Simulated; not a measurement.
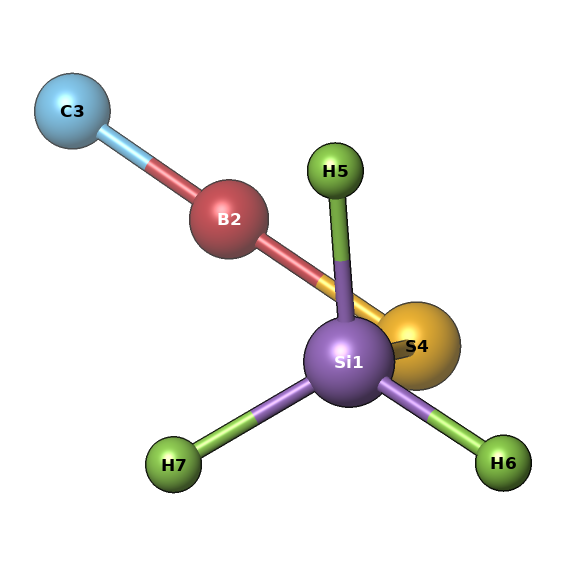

S4 lies behind Si1. The molecule seen a little off the Si1–S4 bond, Si1 in front. Atoms fade into the background with distance from the viewer. The geometry was computed by an optimisation with PBE-D4/def2-SVP. No frequency run is at hand to confirm it as a minimum.

Question: What is the torsion angle H5–Si1–S4–B2? The sign is positive where the front bond must turn clockwise to cover the back bond.

Answer: −58°, synclinal (gauche).

Run time: the run behind this (7 atoms in its input) took 16 s of wall time on 2 threads of Intel Xeon 6975P-C. The host was shared, and the program was a development build.
